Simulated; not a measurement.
**AlS: vertical and adiabatic energies of changing the electron count**

Aim: vertical and adiabatic energies of changing the electron count, for AlS, run from a script.

Computed with an electronic-structure code, driven from Python. Level of theory: CAM-B3LYP/6-31G*.

## (1) The system

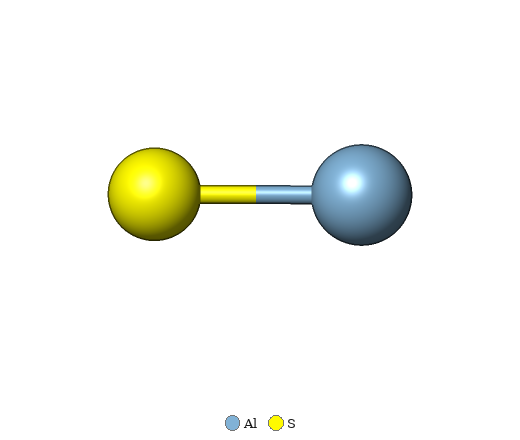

The structure that the script starts from, seen from a chosen angle (aluminium light blue, sulfur yellow).

The script reads als.xyz:

```xyz
2

Al    0.00000    0.00000    0.00000
S     0.00000    0.00000    2.18000
```

## (2) The script

The input, adiabatic_als.py:

```python
"""How AlS relaxes after losing an electron."""

import itertools
import warnings

import dft as az
from ase.data import atomic_numbers, covalent_radii
import numpy as np

BASIS = "6-31G*"
FUNCTIONAL = "CAM-B3LYP"
CHARGE = 1

warnings.simplefilter("ignore", az.DeckWarning)

als = az.Crystal.molecule_from_extxyz("als.xyz")

model = (
    als.calculation()
    .basis(gaussian=BASIS)  # atom-centred Gaussian functions
    .functional(FUNCTIONAL)
    .spin("collinear", total=1)
)
symbols = [site.symbol for site in als.cartesian_sites]
start = np.array([site.position_ang for site in als.cartesian_sites], dtype=float)
data = model.relax(force_tolerance=0.01).run().report
end = np.array(data["positions_ang"])

minimum = az.Crystal.molecule()
for symbol, place in zip(symbols, end):
    minimum = minimum.atom(symbol, place.tolist())
ion = (
    minimum.calculation()
    .basis(gaussian=BASIS)  # atom-centred Gaussian functions
    .functional(FUNCTIONAL)
    .charge(CHARGE)  # electrons removed from the neutral system
)
vertical = ion.run().report
settled = ion.relax(force_tolerance=0.01, max_steps=80).run().report
print(f"vertical ionisation energy   {vertical['free_energy_ev'] - data['free_energy_ev']:.3f} eV")
print(f"adiabatic, no zero point     {settled['free_energy_ev'] - data['free_energy_ev']:.3f} eV")
print(f"relaxation energy of the ion {vertical['free_energy_ev'] - settled['free_energy_ev']:.3f} eV")
ionised = np.array(settled["positions_ang"])
# pairs closer than 1.2 times the sum of covalent radii, before or after
radius = [covalent_radii[atomic_numbers[s]] for s in symbols]
span = lambda where, i, j: np.linalg.norm(where[i] - where[j])
bonded = [(i, j) for i, j in itertools.combinations(range(len(symbols)), 2) if min(span(end, i, j), span(ionised, i, j)) < 1.2 * (radius[i] + radius[j])]
print("pair        before    after (A)")
for i, j in bonded:
    print(f"{symbols[i]}{i}-{symbols[j]}{j}".ljust(10), f"{span(end, i, j):8.4f} {span(ionised, i, j):8.4f}")
```

## (3) The calls as engine input

The package turns the script's settings into the engine's input (first run):

```yaml
crystal:
  periodic: [false, false, false]
  atoms:
    - { symbol: Al, position_ang: [0.0, 0.0, 0.0] }
    - { symbol: S, position_ang: [0.0, 0.0, 2.18] }
basis:
  gaussian:
    orbitals: "6-31G*"
hamiltonian:
  xc: cam_b3lyp
magnetization:
  spin_polarized: true
  initial_magnetization: 1.0
relax:
  f_tol: 0.01
```

## (4) Running it

Launch:

```sh
$ python adiabatic_als.py
```

The log of the run:

```text
vertical ionisation energy   9.769 eV
adiabatic, no zero point     9.759 eV
relaxation energy of the ion 0.010 eV
pair        before    after (A)
Al0-S1       2.0378   2.0064
```

Run time: 11 s. Hardware: 1 thread of Intel Xeon Platinum 8375C at 2.90GHz (Ice Lake), shared host; peak memory 0.19 GiB.

## (5) What changed from run to run

The engine's inputs for the other runs:

Run 2, against run 1:

```diff
@@ -4,2 +4,2 @@
-    - { symbol: Al, position_ang: [0.0, 0.0, 0.0] }
-    - { symbol: S, position_ang: [0.0, 0.0, 2.18] }
+    - { symbol: Al, position_ang: [-7.819383854921302e-14, -2.321913849125313e-14, 0.07109768060701806] }
+    - { symbol: S, position_ang: [7.819383854921302e-14, 2.321913849125313e-14, 2.1089023193929823] }
@@ -11,5 +11 @@
-magnetization:
-  spin_polarized: true
-  initial_magnetization: 1.0
-relax:
-  f_tol: 0.01
+total_charge: 1.0
```

Run 3, against run 1:

```diff
@@ -4,2 +4,2 @@
-    - { symbol: Al, position_ang: [0.0, 0.0, 0.0] }
-    - { symbol: S, position_ang: [0.0, 0.0, 2.18] }
+    - { symbol: Al, position_ang: [-7.819383854921302e-14, -2.321913849125313e-14, 0.07109768060701806] }
+    - { symbol: S, position_ang: [7.819383854921302e-14, 2.321913849125313e-14, 2.1089023193929823] }
@@ -11,3 +11 @@
-magnetization:
-  spin_polarized: true
-  initial_magnetization: 1.0
+total_charge: 1.0
@@ -15,0 +14 @@
+  max_steps: 80
```

## (6) The engine's runs

One row for each of the 3 runs:

```csv
run,kind of run,system,unpaired or total moment,energy (eV),<S²>,SCF cycles in all,CPU time (s)
1,relaxation,AlS,1,-17431.3060,0.76,78,6.8
2,single point,"AlS, charge +1",not set,-17421.5371,0.00,20,0.64
3,relaxation,"AlS, charge +1",not set,-17421.5467,0.00,55,3.2
```

Totals carry meaning only in balanced differences at one level of theory.

## (7) The relaxation of run 1, step by step

The steps of the relaxation:

```csv
step,E - E(step 1) (eV),largest force component (eV/Å)
1,0.0000,1.9462
2,-0.1451,0.6448
3,-0.1544,0.3273
4,-0.1569,0.0083
```

Step 1 is the start.

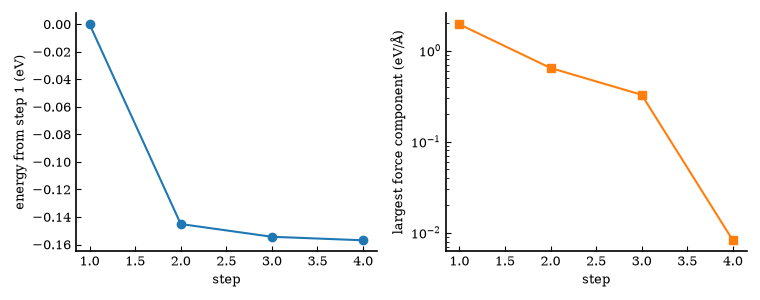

Energy and largest force along the relaxation.

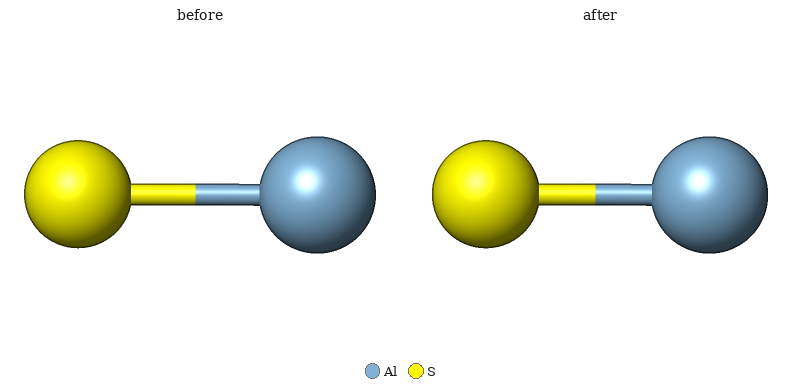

Before and after, at one scale.

Before: Bond lengths: Al1–S2 2.180 Å.

After: Bond lengths: Al1–S2 2.038 Å.

## (8) How the relaxation of run 3 went

Step by step:

| step | E - E(step 1) (eV) | largest force component (eV/Å) |
| --- | --- | --- |
| 1 | 0.0000 | 0.5956 |
| 2 | -0.0096 | 0.0523 |
| 3 | -0.0096 | 0.0009 |

Step 1 is the start.

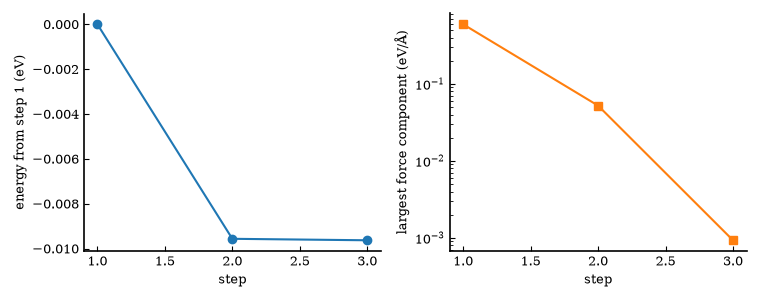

Energy and largest force along the relaxation.

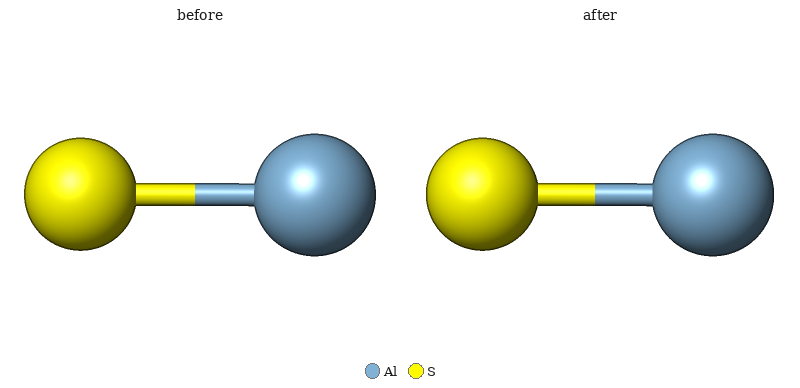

The structure before (left) and after (right) the relaxation, drawn at the same scale. The change is too small to see at this scale.

Before: Bond lengths: Al1–S2 2.038 Å.

After: Bond lengths: Al1–S2 2.006 Å.

## (9) Results

| quantity | value |
| --- | --- |
| vertical ionisation energy | 9.769 eV |
| adiabatic ionisation energy, no zero point | 9.759 eV |
| runs compared | 3 |

In words: The ionisation energy is a difference of two total energies at the neutral geometry; letting the ion relax lowers it by 0.01 eV. Run 1: The relaxation took 3 moves; the largest shift is 0.071 Å. Run 3: The relaxation took 2 moves; the largest shift is 0.016 Å. Caveats:
- The energies are electronic: no zero-point or thermal terms, and the basis set is short of its limit. The product may relax into another structure.
- The species is open-shell (spin multiplicity 2).
- The spin of the ions was assumed; an unrestricted or higher-spin state can lie lower by tenths of an eV.
- The spin state was assumed, and another may lie lower.
